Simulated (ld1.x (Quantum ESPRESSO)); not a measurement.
# Pseudopotential generation for Mn: ultrasoft, LDA (PW92)

Aim: build the potential from the settings below, then test how well it stands in for the atom: other configurations, scattering, ghost states and the plane-wave cutoff that it needs.

Method: ld1.x (Quantum ESPRESSO) 7.5, LDA (PW92), scalar-relativistic.

**1. Starting point**

The settings as typed:

- element: manganese (Mn, Z = 25)
- type: ultrasoft
- frozen core: [Ne]
- valence charge: 15
- reference configuration: 3s2 3p6 3d5 4s2 4p0
- partial waves: 3s (bound): rcut 0.94, rcutus 1.26 bohr; 4s (bound): rcut 0.94, rcutus 1.26 bohr; 3p (bound): rcut 1.18, rcutus 1.34 bohr; 4p (bound, empty): rcut 1.18, rcutus 1.34 bohr; 3d (bound): rcut 1.06, rcutus 1.38 bohr; 3d channel at 1.3 Ry: rcut 1.06, rcutus 1.38 bohr
- local potential: all-electron potential smoothed inside 1.10 bohr (lloc = -2)
- core correction: Bessel-smoothed model core inside 1.15 bohr
- augmentation charge: PSQ, inside the norm-conserving radii

The nodes and maxima of the atom's own shells, from an earlier all-electron run, set the scale for the radii.

All-electron outer shells of the reference configuration (LDA (PW92), scalar-relativistic, ld1.x):

```csv
shell,level (eV),outermost node (bohr),outermost maximum (bohr)
2s,-742.20,0.08,0.23
2p,-629.76,–,0.19
3s,-85.41,0.34,0.74
3p,-54.49,0.31,0.75
3d,-7.01,–,0.75
4s,-5.28,1.06,2.47
4p,-1.47,1.16,3.38
```

**2. Generating the potential**

Mn.in reads:

```
 &input
   title='Mn', zed=25., rel=1, dft='PW', iswitch=3,
   config='[Ar] 3d5 4s2 4p0',
   nld=3, rlderiv=1.50, eminld=-8.0, emaxld=5.0, deld=0.04
 /
 &inputp
   pseudotype=3, tm=.true., lloc=-2, rcloc=1.10,
   nlcc=.true., new_core_ps=.true., rcore=1.15,
   which_augfun='PSQ', rmatch_augfun_nc=.true.,
   file_pseudopw='Mn.UPF', file_wfcaegen='ae.wfc', file_wfcncgen='nc.wfc', file_beta='beta', file_chi='chi', file_wfcusgen='us.wfc'
 /
6
3S  1  0   2.00   0.00  0.94  1.26  0.0
4S  2  0   2.00   0.00  0.94  1.26  0.0
3P  2  1   6.00   0.00  1.18  1.34  0.0
4P  3  1   0.00   0.00  1.18  1.34  0.0
3D  3  2   5.00   0.00  1.06  1.38  0.0
3D  3  2   0.00   1.30  1.06  1.38  0.0
 &test
   configts(1)='3s2 3p6 3d5 4s2 4p0'
 /
```

Started as:

```sh
ld1.x < Mn.in > Mn.out
```

The output, Mn.out (without the banner and most projector matrices):

```text
     Program LD1 v.7.5
     --------------------------- All-electron run ----------------------------

     Mn
     scalar relativistic calculation

     atomic number is 25.00
     dft =PW   lsd =0 sic =0 latt =0  beta=0.20 tr2=1.0E-14
     Exchange-correlation= PW
                           (   1   4   0   0   0   0   0)
     mesh =1187 r(mesh) = 100.09544 a.u. xmin = -7.00 dx = 0.01250
     1 Ry =  13.60569312 eV, c = 137.03599908

     n l     nl                  e(Ry)          e(Ha)          e(eV)
     1 0     1S 1( 2.00)      -471.4646      -235.7323     -6414.6023
     2 0     2S 1( 2.00)       -54.5507       -27.2753      -742.1997
     2 1     2P 1( 6.00)       -46.2867       -23.1433      -629.7626
     3 0     3S 1( 2.00)        -6.2773        -3.1387       -85.4073
     3 1     3P 1( 6.00)        -4.0049        -2.0025       -54.4897
     3 2     3D 1( 5.00)        -0.5152        -0.2576        -7.0091
     4 0     4S 1( 2.00)        -0.3883        -0.1941        -5.2828
     4 1     4P 1( 0.00)        -0.1081        -0.0540        -1.4703

     final scf error:  1.7E-15 reached in  31 iterations

     Etot =   -2312.282994 Ry,   -1156.141497 Ha,  -31460.212834 eV

     Ekin =    2336.655913 Ry,    1168.327956 Ha,   31791.823283 eV
     Encl =   -5524.265963 Ry,   -2762.132982 Ha,  -75161.467427 eV
     Eh   =     974.776183 Ry,     487.388092 Ha,   13262.505612 eV
     Exc  =     -99.449127 Ry,     -49.724563 Ha,   -1353.074302 eV

     normalization and overlap integrals

     s(1S/1S) =  1.000000  <r> =   0.0610  <r2> =    0.0050  r(max) =   0.0400
     s(2S/2S) =  1.000000  <r> =   0.2801  <r2> =    0.0927  r(max) =   0.2331
     s(2P/2P) =  1.000000  <r> =   0.2474  <r2> =    0.0753  r(max) =   0.1885
     s(3S/3S) =  1.000000  <r> =   0.8532  <r2> =    0.8413  r(max) =   0.7361
     s(3P/3P) =  1.000000  <r> =   0.9054  <r2> =    0.9685  r(max) =   0.7547
     s(3D/3D) =  1.000000  <r> =   1.2224  <r2> =    2.0235  r(max) =   0.7547
     s(4S/4S) =  1.000000  <r> =   3.0688  <r2> =   10.9442  r(max) =   2.4747
     s(4P/4P) =  1.000000  <r> =   4.4068  <r2> =   23.2062  r(max) =   3.3825

     ------------------------ End of All-electron run ------------------------

     --------------------- Generating US pseudopotential ---------------------

      Generating local potential from pseudized AE potential:
      Matching radius rcloc =   1.1000
      Enforcing V''(0)=0 (lloc=-2)

      Local pseudo, rcloc= 1.112 Estimated cut-off energy=    25.44 Ry

      Computing core charge for nlcc:

       r > 1.15 : true rho core
      Core charge pseudized with two Bessel functions
      Integrated core pseudo-charge :   0.02
      Wfc-us  3S rcutus= 1.260  Estimated cut-off energy=    33.12 Ry
      Wfc-us  4S rcutus= 1.260  Estimated cut-off energy=    64.88 Ry
      Wfc-us  3P rcutus= 1.325  Estimated cut-off energy=    47.10 Ry
      Wfc-us  4P rcutus= 1.325  Estimated cut-off energy=    83.51 Ry
      Wfc-us  3D rcutus= 1.393  Estimated cut-off energy=    59.24 Ry
      Wfc-us  3D rcutus= 1.393  Estimated cut-off energy=    82.35 Ry

     Q pseudized with Bessel functions
     Expected ecutrho=     361.5589 due to l1=  2   l2=  2

     ------------------- End of pseudopotential generation -------------------

     [... the all-electron block is printed once more ...]


     Computing logarithmic derivative in   1.49167
     Computing logarithmic derivative in   1.49167
     Computing the partial wave expansion
     R is outside the sphere for l=    0 j= 0.00
     R is outside the sphere for l=    0 j= 0.00
     R is outside the sphere for l=    1 j= 0.00
     R is outside the sphere for l=    1 j= 0.00
     R is outside the sphere for l=    2 j= 0.00
     R is outside the sphere for l=    2 j= 0.00

     ---------------------- Testing the pseudopotential ----------------------

     Mn
     scalar relativistic calculation

     atomic number is 25.00   valence charge is 15.00
     dft =PW   lsd =0 sic =0 latt =0  beta=0.20 tr2=1.0E-14
     mesh =1187 r(mesh) = 100.09544 xmin = -7.00 dx = 0.01250

     n l     nl             e AE (Ry)        e PS (Ry)    De AE-PS (Ry)
     1 0     3S   1( 2.00)       -6.27732       -6.27729       -0.00003
     2 1     3P   1( 6.00)       -4.00492       -4.00490       -0.00002
     3 2     3D   1( 5.00)       -0.51516       -0.51514       -0.00002
     2 0     4S   1( 2.00)       -0.38828       -0.38827       -0.00001
     3 1     4P   1( 0.00)       -0.10807       -0.10806       -0.00001

     eps = 1.5E-15  iter =  6

     Etot =   -2312.282994 Ry,   -1156.141497 Ha,  -31460.212834 eV
     Etotps =  -208.240831 Ry,    -104.120415 Ha,   -2833.260836 eV

     Ekin =      70.759957 Ry,      35.379979 Ha,     962.738261 eV
     Encl =    -433.432535 Ry,    -216.716268 Ha,   -5897.150062 eV
     Ehrt =     175.148497 Ry,      87.574248 Ha,    2383.016698 eV
     Ecxc =     -21.975216 Ry,     -10.987608 Ha,    -298.988040 eV
     (Ecc =      -0.008892 Ry,      -0.004446 Ha,      -0.120986 eV)
     Epseu=       1.258466 Ry,       0.629233 Ha,      17.122306 eV

     ---------------------- End of pseudopotential test ----------------------
```

It took 3 s on 1 thread of Intel Xeon Platinum 8488C, shared host. This counts the later configuration tests of the new file too.

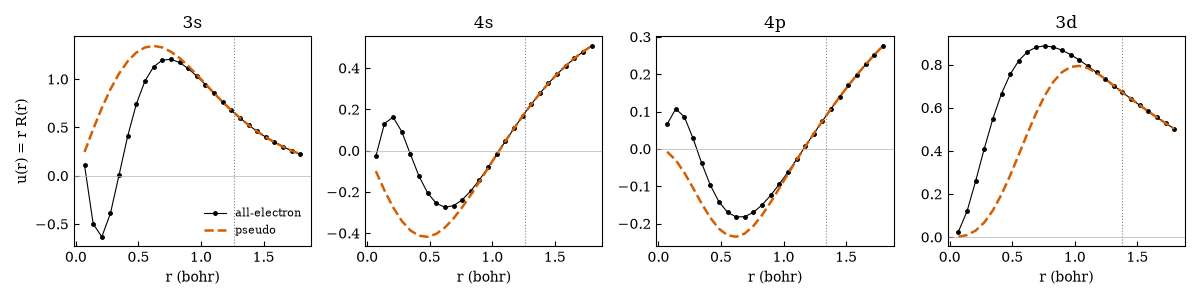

All-electron and pseudo partial waves (3s, 4s, 4p, 3d), with the matching radii dotted. The curves join 26 sampled radii, too few to resolve the innermost nodes.

(Part 1 of 2 ends here.)
